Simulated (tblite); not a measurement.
# Saddle-point search, with input and output: B4H9Cl

The run: saddle-point search of B4H9Cl (arachno-B4H10 (Cl for H, site b on B)). Method and program: GFN2-xTB saddle search (eigenvector following) and harmonic vibrations, gas phase (tblite 0.8.0).

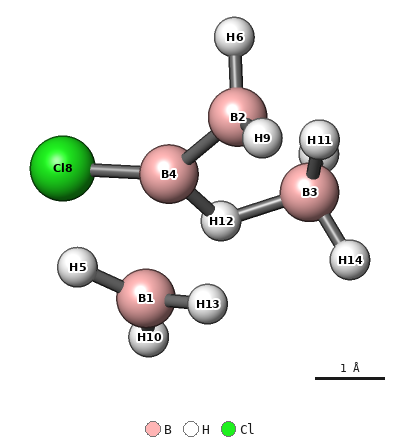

The structure as given in the input (ball-and-stick view, seen at a tilt; atoms are numbered from 1 in the order of the input). Bond lengths as drawn: B–B 1.64 Å, B–Cl 1.68 Å and B–H 1.16 to 1.37 Å.

Input file
```
{"job": {"xc": "GFN2-xTB", "basis": "xTB", "kind": "saddle"}, "charge": 0, "multiplicity": 1}
B      0.700008     1.742494     1.206480
B     -0.681116    -0.975159     0.629812
B     -0.705911    -0.468089    -1.625394
B      0.779585    -0.573940     0.011768
H      1.359074     1.383753     2.097588
H     -0.808966    -2.128715     0.857860
H     -0.526113    -1.333665    -2.396234
Cl     2.409544    -0.946404     0.198540
H     -1.378057    -0.300844     1.296575
H      1.188258     1.931385     0.162041
H     -1.377819    -0.858378    -0.654030
H      0.547811    -0.150698    -1.186537
H     -0.384079     2.114526     1.397604
H     -1.122218     0.563734    -1.996073
```

The first line tells a small driver script what to run in tblite; the rest is the geometry in Å.

Run on 1 CPU thread, shared host.

Launched with:
```bash
OMP_NUM_THREADS=1 python <driver script> task.json out
```

The program's output
```
step      E/eV     max force
  0    -381.76594   0.0642
  1    -381.78475   0.0927
  2    -381.79612   0.1179
  3    -381.80231   0.1532
  4    -381.79857   0.0848
  5    -381.79748   0.0669
  6    -381.79474   0.0369
  7    -381.79506   0.1063
  8    -381.79477   0.0247
  9    -381.79638   0.0523
 10    -381.79529   0.0163
 11    -381.79605   0.0143
 12    -381.79788   0.0293
 13    -381.79988   0.0330
 14    -381.80213   0.0330
 15    -381.80501   0.0373
 16    -381.80847   0.0315
 17    -381.81672   0.0760
 18    -381.81090   0.0364
 19    -381.81422   0.0438
 20    -381.81827   0.0561
 21    -381.82314   0.0709
 22    -381.82926   0.0860
 23    -381.83669   0.1060
 24    -381.84590   0.1284
 25    -381.85501   0.1538
 26    -381.86642   0.1765
 27    -381.88025   0.2010
 28    -381.89515   0.2259
 29    -381.91255   0.2477
 30    -381.93020   0.2580
 31    -381.94218   0.2587
 32    -381.96290   0.2616
 33    -381.97951   0.2721
 34    -381.99397   0.2288
 35    -382.01872   0.1880
 36    -382.04140   0.1309
 37    -382.06757   0.1182
 38    -382.07606   0.1109
 39    -382.07743   0.1205
 40    -382.07631   0.1498
 41    -382.07820   0.0230
 42    -382.07825   0.0094
 43    -382.07826   0.0014
lowest wavenumbers (cm-1): -312.4 153.6 182.8 245.1 275.8 322.0
```

Trajectory as extended XYZ (Å, eV, eV/Å), 12 frames, from step=0 to step=43
```
14
Properties=species:S:1:pos:R:3:forces:R:3 step=0 energy=-381.76594
B     0.7000    1.7425    1.2065   -0.0020   0.0260   0.0210
B    -0.6811   -0.9752    0.6298    0.0020  -0.0030   0.0020
B    -0.7059   -0.4681   -1.6254   -0.0030  -0.0080  -0.0020
B     0.7796   -0.5739    0.0118    0.0250  -0.0400  -0.0270
H     1.3591    1.3838    2.0976   -0.0230   0.0280   0.0170
H    -0.8090   -2.1287    0.8579   -0.0230  -0.0010  -0.0060
H    -0.5261   -1.3337   -2.3962   -0.0450  -0.0080  -0.0070
Cl    2.4095   -0.9464    0.1985    0.0070  -0.0140  -0.0140
H    -1.3781   -0.3008    1.2966    0.0460   0.0000  -0.0050
H     1.1883    1.9314    0.1620   -0.0140   0.0370   0.0250
H    -1.3778   -0.8584   -0.6540    0.0000   0.0110   0.0010
H     0.5478   -0.1507   -1.1865    0.0160  -0.0550  -0.0290
H    -0.3841    2.1145    1.3976   -0.0190   0.0220   0.0150
H    -1.1222    0.5637   -1.9961    0.0320   0.0050   0.0110
14
Properties=species:S:1:pos:R:3:forces:R:3 step=3 energy=-381.80231
B     0.5344    1.6574    1.2457   -0.1140   0.0560   0.0220
B    -0.5664   -0.8816    0.6315    0.0240  -0.0660  -0.0140
B    -0.7023   -0.4583   -1.6229    0.0020  -0.0360   0.0130
B     0.8854   -0.6086   -0.0808   -0.0480  -0.0520   0.0120
H     1.1094    1.2935    2.1928   -0.0350   0.0390  -0.0310
H    -0.7765   -2.0142    0.9088   -0.0110   0.0500  -0.0040
H    -0.6898   -1.3676   -2.3644   -0.0260   0.0080   0.0150
Cl    2.5137   -1.0097    0.0722    0.0000   0.0150  -0.0040
H    -1.1570   -0.1400    1.3346    0.0700  -0.0130  -0.0330
H     1.0980    1.7544    0.2224   -0.0350   0.0070   0.0590
H    -1.3420   -0.7332   -0.5874    0.0150   0.0120  -0.0220
H     0.6148   -0.2802   -1.3015    0.0110  -0.0140   0.0040
H    -0.5033    2.1868    1.3571    0.1480  -0.0380  -0.0110
H    -1.0184    0.6014   -2.0081   -0.0020   0.0320  -0.0050
14
Properties=species:S:1:pos:R:3:forces:R:3 step=7 energy=-381.79506
B     0.5079    1.5522    1.1649   -0.0300  -0.0090   0.0430
B    -0.5579   -0.8489    0.6524   -0.0250  -0.0180   0.0140
B    -0.6984   -0.4060   -1.5811    0.0050  -0.0160  -0.0060
B     0.8954   -0.5343   -0.0464    0.0150   0.0340  -0.0130
H     1.0259    1.2980    2.1818   -0.0500   0.0350  -0.0830
H    -0.6841   -2.0054    0.8797   -0.0040   0.0250   0.0000
H    -0.7262   -1.3123   -2.3261   -0.0080   0.0130   0.0110
Cl    2.5102   -1.0166    0.0939    0.0030  -0.0060  -0.0040
H    -1.1929   -0.1958    1.3991    0.0290  -0.0100  -0.0160
H     1.1622    1.6451    0.1904   -0.0340  -0.0020   0.0600
H    -1.3305   -0.6790   -0.5370    0.0040  -0.0010  -0.0010
H     0.6214   -0.2590   -1.2835   -0.0070  -0.0090   0.0030
H    -0.5250    2.0997    1.1624    0.1000  -0.0350  -0.0090
H    -1.0079    0.6625   -1.9506    0.0020  -0.0010   0.0000
14
Properties=species:S:1:pos:R:3:forces:R:3 step=11 energy=-381.79605
B     0.5006    1.5465    1.1868   -0.0070  -0.0010   0.0040
B    -0.5549   -0.8405    0.6453    0.0030  -0.0020   0.0000
B    -0.6969   -0.4191   -1.5912    0.0000  -0.0010   0.0000
B     0.8980   -0.5322   -0.0586    0.0020  -0.0020  -0.0040
H     1.0342    1.2808    2.1882   -0.0140   0.0030   0.0000
H    -0.6989   -1.9880    0.8967   -0.0020   0.0020   0.0030
H    -0.7210   -1.3339   -2.3249   -0.0030   0.0030   0.0020
Cl    2.5153   -1.0067    0.0815    0.0040  -0.0020  -0.0060
H    -1.1775   -0.1626    1.3799    0.0110   0.0030   0.0000
H     1.1365    1.6394    0.2026    0.0000  -0.0070   0.0080
H    -1.3290   -0.6821   -0.5447    0.0020   0.0010   0.0010
H     0.6215   -0.2598   -1.2950    0.0000  -0.0010  -0.0010
H    -0.5166    2.1146    1.2078    0.0050   0.0020  -0.0090
H    -1.0113    0.6433   -1.9743    0.0000   0.0010   0.0020
14
Properties=species:S:1:pos:R:3:forces:R:3 step=15 energy=-381.80501
B     0.4286    1.4789    1.1812   -0.0370   0.0000   0.0050
B    -0.5059   -0.8274    0.6478    0.0020  -0.0150  -0.0030
B    -0.6952   -0.3942   -1.5695    0.0020   0.0020   0.0010
B     0.9343   -0.5278   -0.0891   -0.0030   0.0060   0.0000
H     0.8799    1.2840    2.2378   -0.0090   0.0010  -0.0010
H    -0.6930   -1.9557    0.9475   -0.0010   0.0170   0.0060
H    -0.7460   -1.3016   -2.3108   -0.0010  -0.0010   0.0010
Cl    2.5533   -1.0342    0.0037    0.0070  -0.0010  -0.0080
H    -1.0756   -0.0992    1.3853    0.0180   0.0120  -0.0060
H     1.1586    1.4907    0.2531   -0.0040  -0.0150   0.0110
H    -1.3059   -0.6675   -0.5088    0.0010   0.0000   0.0040
H     0.6305   -0.2362   -1.3152    0.0000   0.0040  -0.0020
H    -0.5412    2.1188    1.0695    0.0270  -0.0110  -0.0090
H    -1.0223    0.6715   -1.9326   -0.0030   0.0000   0.0020
14
Properties=species:S:1:pos:R:3:forces:R:3 step=19 energy=-381.81422
B     0.3911    1.4323    1.1805   -0.0320  -0.0250   0.0050
B    -0.4870   -0.8207    0.6446    0.0080   0.0000  -0.0030
B    -0.6923   -0.3831   -1.5588    0.0040   0.0030   0.0020
B     0.9486   -0.5100   -0.0993    0.0040   0.0130  -0.0030
H     0.8158    1.2888    2.2565   -0.0160  -0.0090   0.0020
H    -0.6922   -1.9356    0.9756   -0.0050   0.0190   0.0170
H    -0.7473   -1.2886   -2.3022    0.0020   0.0010   0.0050
Cl    2.5683   -1.0426   -0.0325    0.0110   0.0020  -0.0120
H    -1.0282   -0.0617    1.3798    0.0260   0.0290  -0.0080
H     1.1644    1.4044    0.2812   -0.0120  -0.0420   0.0030
H    -1.2966   -0.6659   -0.4926    0.0040   0.0020   0.0060
H     0.6322   -0.2108   -1.3219    0.0020   0.0090  -0.0050
H    -0.5399    2.1136    1.0033    0.0070  -0.0050  -0.0100
H    -1.0369    0.6800   -1.9142   -0.0040   0.0000   0.0030
14
Properties=species:S:1:pos:R:3:forces:R:3 step=23 energy=-381.83669
B     0.3462    1.3681    1.1831   -0.0640  -0.0640   0.0100
B    -0.4717   -0.8082    0.6387    0.0160   0.0050  -0.0110
B    -0.6855   -0.3752   -1.5514    0.0100   0.0080   0.0050
B     0.9609   -0.4741   -0.1049    0.0080   0.0420  -0.0010
H     0.7737    1.2755    2.2648   -0.0250  -0.0200  -0.0040
H    -0.6956   -1.9047    1.0110   -0.0120   0.0350   0.0350
H    -0.7410   -1.2830   -2.2921    0.0050   0.0040   0.0110
Cl    2.5833   -1.0403   -0.0603    0.0220   0.0130  -0.0160
H    -0.9816   -0.0081    1.3663    0.0560   0.0630  -0.0140
H     1.1492    1.3089    0.2963   -0.0320  -0.1010  -0.0020
H    -1.2887   -0.6647   -0.4798    0.0060   0.0050   0.0120
H     0.6345   -0.1826   -1.3294    0.0040   0.0220  -0.0090
H    -0.5325    2.1067    0.9627    0.0150  -0.0120  -0.0210
H    -1.0512    0.6818   -1.9051   -0.0080   0.0010   0.0050
14
Properties=species:S:1:pos:R:3:forces:R:3 step=27 energy=-381.88025
B     0.3014    1.3011    1.1863   -0.1150  -0.1270   0.0170
B    -0.4623   -0.7963    0.6313    0.0200   0.0070  -0.0260
B    -0.6771   -0.3690   -1.5460    0.0200   0.0150   0.0110
B     0.9684   -0.4236   -0.1024    0.0100   0.0990   0.0090
H     0.7498    1.2556    2.2643   -0.0330  -0.0340  -0.0130
H    -0.6979   -1.8745    1.0428   -0.0200   0.0560   0.0520
H    -0.7320   -1.2803   -2.2826    0.0080   0.0070   0.0200
Cl    2.5956   -1.0319   -0.0771    0.0360   0.0310  -0.0150
H    -0.9448    0.0429    1.3536    0.1000   0.1090  -0.0200
H     1.1299    1.2177    0.2995   -0.0550  -0.1930  -0.0120
H    -1.2837   -0.6645   -0.4693    0.0070   0.0080   0.0250
H     0.6353   -0.1562   -1.3347    0.0050   0.0400  -0.0140
H    -0.5186    2.0983    0.9346    0.0310  -0.0190  -0.0450
H    -1.0640    0.6807   -1.9005   -0.0150   0.0020   0.0110
14
Properties=species:S:1:pos:R:3:forces:R:3 step=31 energy=-381.94218
B     0.2732    1.2256    1.1824   -0.1390  -0.2010   0.0090
B    -0.4686   -0.7699    0.6305    0.0060   0.0340  -0.0270
B    -0.6681   -0.3648   -1.5430    0.0350   0.0240   0.0280
B     0.9649   -0.3303   -0.0822   -0.0050   0.1960   0.0210
H     0.7640    1.2193    2.2448   -0.0440  -0.0680  -0.0350
H    -0.6819   -1.8469    1.0548    0.0140   0.0720   0.0550
H    -0.7233   -1.2854   -2.2687    0.0190   0.0140   0.0380
Cl    2.5986   -1.0072   -0.0627    0.0290   0.0420   0.0030
H    -0.9646    0.0652    1.3603    0.0680   0.1080  -0.0090
H     1.1163    1.1347    0.2667   -0.0250  -0.2530  -0.0480
H    -1.2831   -0.6549   -0.4612    0.0040   0.0090   0.0420
H     0.6336   -0.1382   -1.3349    0.0040   0.0670  -0.0070
H    -0.4919    2.0772    0.9243    0.0630  -0.0470  -0.0930
H    -1.0691    0.6759   -1.9110   -0.0290   0.0020   0.0240
14
Properties=species:S:1:pos:R:3:forces:R:3 step=35 energy=-382.01872
B     0.2371    1.1353    1.1760   -0.1520  -0.1070   0.0280
B    -0.4800   -0.7420    0.6297   -0.0150   0.0360  -0.0130
B    -0.6577   -0.3557   -1.5356    0.0280   0.0280   0.0400
B     0.9572   -0.2393   -0.0626    0.0230   0.0360  -0.0430
H     0.7774    1.1794    2.2155   -0.0840  -0.1150  -0.0270
H    -0.6646   -1.8196    1.0639    0.0570   0.0820   0.0550
H    -0.7090   -1.2824   -2.2538    0.0120   0.0060   0.0510
Cl    2.6020   -0.9764   -0.0336   -0.0020   0.0100   0.0030
H    -0.9837    0.0844    1.3774    0.0030   0.0700  -0.0120
H     1.1133    1.0566    0.2218    0.0820  -0.0320  -0.0600
H    -1.2851   -0.6453   -0.4483    0.0010   0.0160   0.0500
H     0.6300   -0.1140   -1.3322    0.0090   0.0660  -0.0110
H    -0.4559    2.0450    0.8944    0.0660  -0.0990  -0.0960
H    -1.0809    0.6739   -1.9127   -0.0280   0.0040   0.0350
14
Properties=species:S:1:pos:R:3:forces:R:3 step=39 energy=-382.07743
B     0.1494    1.0437    1.1610   -0.0570   0.0550   0.0210
B    -0.4694   -0.7168    0.6018   -0.0040  -0.0300   0.0020
B    -0.6331   -0.3337   -1.4822    0.0060   0.0050  -0.0030
B     0.9712   -0.1829   -0.0869   -0.0010  -0.0860  -0.0300
H     0.6327    1.1131    2.2247    0.0160   0.0000   0.0350
H    -0.5905   -1.7511    1.1436    0.0070   0.0020  -0.0070
H    -0.6542   -1.2498   -2.2138    0.0000  -0.0060  -0.0070
Cl    2.5693   -1.0659   -0.0995   -0.0120   0.0040   0.0040
H    -0.9828    0.1601    1.3182   -0.0300  -0.0150   0.0130
H     1.2172    1.0051    0.2398    0.0770   0.0870  -0.0320
H    -1.2900   -0.6987   -0.4048   -0.0170  -0.0030   0.0020
H     0.6407    0.0095   -1.3424    0.0000  -0.0030   0.0010
H    -0.4106    2.0001    0.7611    0.0140  -0.0130   0.0010
H    -1.1498    0.6673   -1.8204    0.0000   0.0040  -0.0010
14
Properties=species:S:1:pos:R:3:forces:R:3 step=43 energy=-382.07826
B     0.1399    1.0513    1.1705    0.0000  -0.0010  -0.0010
B    -0.4658   -0.7254    0.5967    0.0000   0.0000   0.0000
B    -0.6319   -0.3348   -1.4845    0.0000   0.0000   0.0000
B     0.9727   -0.1921   -0.0891    0.0000   0.0010   0.0000
H     0.6303    1.1188    2.2323    0.0000   0.0000   0.0000
H    -0.5990   -1.7544    1.1446    0.0000   0.0000   0.0000
H    -0.6576   -1.2505   -2.2169    0.0000   0.0000   0.0000
Cl    2.5744   -1.0640   -0.1031    0.0000   0.0000   0.0000
H    -0.9675    0.1657    1.3165    0.0010   0.0000   0.0000
H     1.2156    1.0052    0.2378   -0.0010  -0.0010   0.0000
H    -1.2924   -0.7001   -0.4047    0.0000   0.0000   0.0000
H     0.6415    0.0043   -1.3458    0.0000   0.0000   0.0000
H    -0.4128    2.0082    0.7658    0.0000   0.0010  -0.0010
H    -1.1474    0.6679   -1.8200    0.0000   0.0010   0.0000
```

Key numbers

| quantity | value |
| --- | --- |
| outcome | converged |
| total energy | −382.0783 eV |
| point group | C1 |
| wall time | 3.9 s |
| peak memory | 0.19 GiB |

Hardware: one thread of Arm Neoverse V2. The machine was shared with other jobs.
